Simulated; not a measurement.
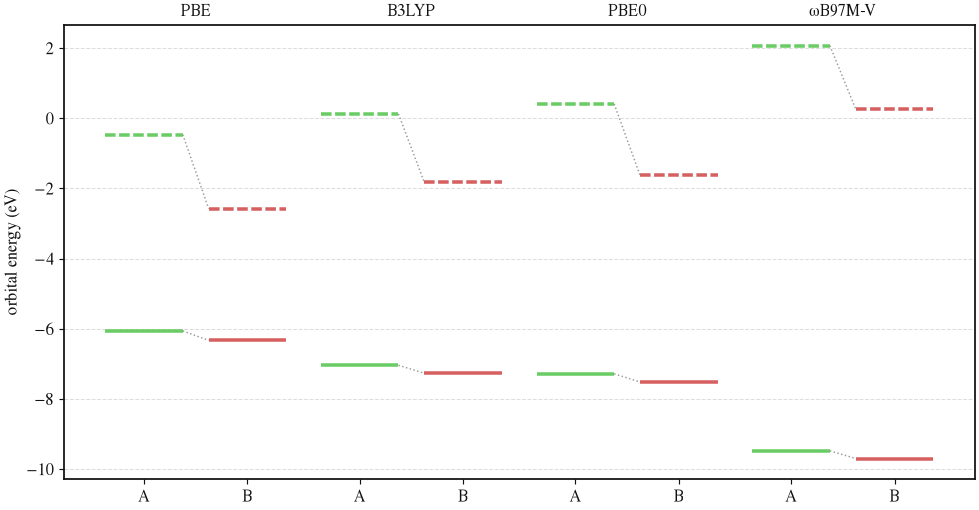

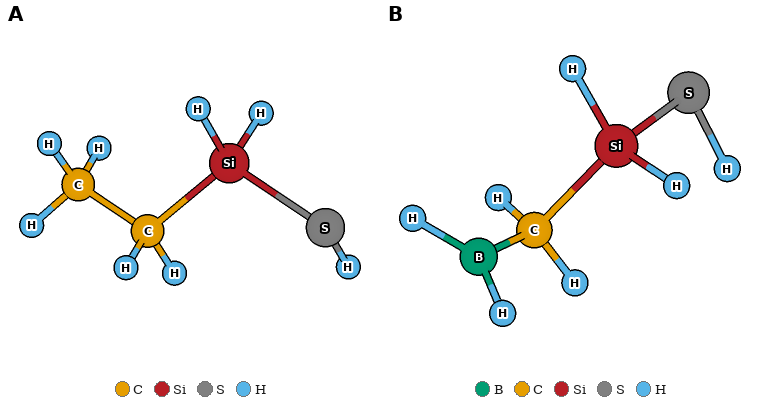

One change: A, C₂H₈SSi (SMILES CC[SiH2]S), becomes B, CH₇BSSi (SMILES BC[SiH2]S). CH₃ on C is replaced by BH₂. HOMO (solid) and LUMO (dashed) computed in def2-TZVPP at PBE0-D4/def2-TZVP geometries, both minima by their frequencies, gas phase. Empty levels above zero depend strongly on the basis.

Q: What does the change do to HOMO and LUMO?

A: PBE: the HOMO falls by 0.27 eV, the LUMO falls by 2.11 eV, and the separation goes from 5.60 to 3.76 eV. B3LYP: the HOMO falls by 0.23 eV, the LUMO falls by 1.95 eV, and the separation goes from 7.17 to 5.44 eV. PBE0: the HOMO falls by 0.23 eV, the LUMO falls by 2.04 eV, and the separation goes from 7.69 to 5.89 eV. ωB97M-V: the HOMO falls by 0.22 eV, the LUMO falls by 1.81 eV, and the separation goes from 11.55 to 9.96 eV.

Q: Do the functionals agree on the effect?

A: They agree on the direction for both levels; the HOMO shift lies between −0.27 and −0.22 eV and the LUMO shift between −2.11 and −1.81 eV, while the separations themselves differ by up to 6.2 eV between functionals.

Caveats: one conformer of each flexible molecule.
